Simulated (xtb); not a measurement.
## GeNH3Cl: energy and gradient calculation

System: GeNH3Cl, multiplicity 2.
Method: GFN0-xTB (xtb 6.7.1).

A bond length was changed on purpose from its optimised value.

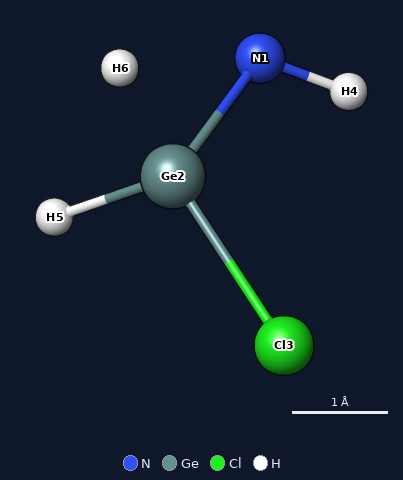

The structure as given in the input (ball-and-stick view, seen at a tilt; atoms are numbered from 1 in the order of the input). Sticks mark near contacts.

The input (coord):
```
$coord
     -1.679427952847     -2.509633772274     -2.705983875527  n
      0.094646932952      0.413205624685     -1.979006235384  ge
     -2.208362295130      3.766902578058     -2.375092831105  cl
     -3.506226197523     -2.091248408282     -3.193911160906  h
      2.276713689057      0.639594814415     -3.869488250459  h
      1.648786043736      0.179523981839      2.991247482670  h
$end
```

Run on 1 thread of Intel Xeon @ 2.50GHz (Skylake/Cascade Lake), 192 GiB of memory available, shared host.

Launch command:
```bash
xtb coord --grad --gfn 0 -u 1 -P 1 | tee coord.out
```

What the program printed:
```
* xtb version 6.7.1
   ID    Z sym.   atoms
    1    7 n      1
    2   32 ge     2
    3   17 cl     3
    4    1 h      4-6

           -------------------------------------------------
          |                Calculation Setup                |
           -------------------------------------------------

          program call               : xtb coord --grad --gfn 0 -u 1 -P 1
          coordinate file            : coord
          omp threads                :                     1

molecular fragmentation (1/2 indicates fragments):
111112
# atoms in fragment 1/2:     5     1
 fragment masses (1/2) :      124.10        1.01
CMA distance (Bohr)    :   5.790
constraining FC (au)   :  0.0500

           -------------------------------------------------
          |                 G F N 0 - x T B                 |
           -------------------------------------------------

      * Hamiltonian:
        H0-scaling (s, p, d)           2.000000    2.486800    2.270000
        zeta-weighting                 1.000000
      * Dispersion:
        s8                             2.850000
        a1                             0.800000
        a2                             4.600000
        s9                             0.000000
      * Repulsion:
        kExp                           1.500000
        rExp                           1.000000
      * Coulomb:
        alpha                          0.000000
        third order                    atomic
        anisotropic                    false
      * Polar bond correction:
        rad-shift                      0.053700
        strength                      -0.012900
        en-exp                         3.484700
        en-scale                       0.509700

          ...................................................
          :                      SETUP                      :
          :.................................................:
          :  # basis functions                  30          :
          :  # atomic orbitals                  28          :
          :  # shells                           14          :
          :  # electrons                        19          :
          :  electronic temp.          300.0000000     K    :
          :  accuracy                    1.0000000          :
          :  -> integral cutoff          0.2500000E+02      :
          :  -> integral neglect         0.1000000E-07      :
          ...................................................
  Checking positiv definite overlap ...  done.

         #    Occupation            Energy/Eh            Energy/eV
      -------------------------------------------------------------
         1        2.0000           -0.9706198             -26.4119
       ...           ...                  ...                  ...
         4        2.0000           -0.5245161             -14.2728
         5        2.0000           -0.4931859             -13.4203
         6        2.0000           -0.4683117             -12.7434
         7        2.0000           -0.4613038             -12.5527
         8        1.9999           -0.4558041             -12.4031
         9        1.8104           -0.4478373             -12.1863
        10        1.1897           -0.4450778             -12.1112 (HOMO)
        11                         -0.3327082              -9.0535 (LUMO)
        12                         -0.1848868              -5.0310
        13                         -0.1529480              -4.1619
        14                         -0.1346591              -3.6643
        15                         -0.1083533              -2.9484
       ...                                ...                  ...
        28                          1.1069846              30.1226
      -------------------------------------------------------------
                  HL-Gap            0.1123696 Eh            3.0577 eV
             Fermi-level            0.0000000 Eh            0.0000 eV

 EHT (total)                   0 d,  0 h,  0 min,  0.005 sec
 EHT setup                      ...        0 min,  0.000 sec (  1.423%)
 Coordination number            ...        0 min,  0.000 sec (  0.634%)
 EEQ model density              ...        0 min,  0.000 sec (  0.680%)
 D4 Dispersion                  ...        0 min,  0.000 sec (  2.098%)
 Integral evaluation            ...        0 min,  0.001 sec ( 22.682%)
 Cholesky factorization         ...        0 min,  0.000 sec (  0.595%)
 Zeroth order Hamiltonian       ...        0 min,  0.000 sec (  6.799%)
 Gradient calculation           ...        0 min,  0.001 sec ( 29.295%)

         :::::::::::::::::::::::::::::::::::::::::::::::::::::
         ::                     SUMMARY                     ::
         :::::::::::::::::::::::::::::::::::::::::::::::::::::
         :: total energy             -10.821212383837 Eh    ::
         :: gradient norm              0.051296058826 Eh/a0 ::
         :: HOMO-LUMO gap              3.057733711623 eV    ::
         ::.................................................::
         :: H0 energy                -10.681447596088 Eh    ::
         :: repulsion energy           0.035937773284 Eh    ::
         :: electrostat energy        -0.174376258134 Eh    ::
         :: -> Gsolv                   0.000000000000 Eh    ::
         ::    -> Gsasa                0.000000000000 Eh    ::
         ::    -> Gshift               0.000000000000 Eh    ::
         :: dispersion energy         -0.001326302899 Eh    ::
         :: short-range corr.          0.000000000000 Eh    ::
         :: add. restraining           0.000000000000 Eh    ::
         :: total charge               0.000000000000 e     ::
         :::::::::::::::::::::::::::::::::::::::::::::::::::::

           -------------------------------------------------
          |                Property Printout                |
           -------------------------------------------------

    * Orbital Energies and Occupations

         #    Occupation            Energy/Eh            Energy/eV
      -------------------------------------------------------------
         1        2.0000           -0.9706198             -26.4119
         2        2.0000           -0.6873669             -18.7042
         3        2.0000           -0.6090394             -16.5728
         4        2.0000           -0.5245161             -14.2728
         5        2.0000           -0.4931859             -13.4203
         6        2.0000           -0.4683117             -12.7434
         7        2.0000           -0.4613038             -12.5527
         8        1.9999           -0.4558041             -12.4031
         9        1.8104           -0.4478373             -12.1863
        10        1.1897           -0.4450778             -12.1112 (HOMO)
        11                         -0.3327082              -9.0535 (LUMO)
        12                         -0.1848868              -5.0310
        13                         -0.1529480              -4.1619
        14                         -0.1346591              -3.6643
        15                         -0.1083533              -2.9484
        16                         -0.0957726              -2.6061
        17                         -0.0685405              -1.8651
        18                         -0.0633908              -1.7250
        19                         -0.0623863              -1.6976
        20                         -0.0419653              -1.1419
        21                         -0.0306119              -0.8330
       ...                                ...                  ...
        28                          1.1069846              30.1226
      -------------------------------------------------------------
                  HL-Gap            0.1123696 Eh            3.0577 eV
             Fermi-level            0.0000000 Eh            0.0000 eV

     #   Z          covCN         q      C6AA      α(0)
     1   7 n        1.690    -0.912    50.459    10.534
     2  32 ge       2.575     0.719   217.590    28.659
     3  17 cl       0.813    -0.260   105.280    15.684
     4   1 h        0.861     0.448     0.401     0.992
     5   1 h        0.929    -0.026     3.552     2.947
     6   1 h        0.000     0.031     6.416     4.632

 Mol. C6AA /au·bohr⁶  :       1362.846874
 Mol. C8AA /au·bohr⁸  :      66091.624753
 Mol. α(0) /au        :         63.447168

Wiberg/Mayer (AO) data.
largest (>0.10) Wiberg bond orders for each atom

 ---------------------------------------------------------------------------
     #   Z sym  total        # sym  WBO       # sym  WBO       # sym  WBO
 ---------------------------------------------------------------------------
     1   7 n    2.378 --     2 ge   1.149     4 h    0.945     3 cl   0.189
     2  32 ge   3.714 --     3 cl   1.241     1 n    1.149     5 h    0.823
                             6 h    0.476
     3  17 cl   1.552 --     2 ge   1.241     1 n    0.189
     4   1 h    0.974 --     1 n    0.945
     5   1 h    0.985 --     2 ge   0.823
     6   1 h    0.578 --     2 ge   0.476
 ---------------------------------------------------------------------------

Topologies differ in total number of bonds
Writing topology from bond orders to xtbtopo.mol

 dipole moment from electron density (au)
     X       Y       Z
  -1.3962   2.0607  -3.0745  total (Debye):   10.055

           -------------------------------------------------
          | TOTAL ENERGY              -10.821212383837 Eh   |
          | GRADIENT NORM               0.051296058826 Eh/α |
          | HOMO-LUMO GAP               3.057733711623 eV   |
           -------------------------------------------------

------------------------------------------------------------------------
------------------------------------------------------------------------
 total:
 *  cpu-time:     0 d,  0 h,  0 min,  0.023 sec
 * ratio c/w:     0.933 speedup
 SCF:
 *  cpu-time:     0 d,  0 h,  0 min,  0.004 sec
 * ratio c/w:     0.694 speedup
```

Standard error:
```
normal termination of xtb
```

Results in brief:

```json
{"quantity": "outcome", "value": "converged"}
{"quantity": "electrons treated", "value": "19"}
{"quantity": "total energy", "value": "−10.821212 hartree"}
{"quantity": "dispersion energy", "value": "−0.001326 hartree"}
{"quantity": "basis functions", "value": "30"}
{"quantity": "largest force", "value": "1.365 eV/Å"}
{"quantity": "dipole moment", "value": "10.06 D"}
{"quantity": "peak memory", "value": "0.069 GiB"}
```
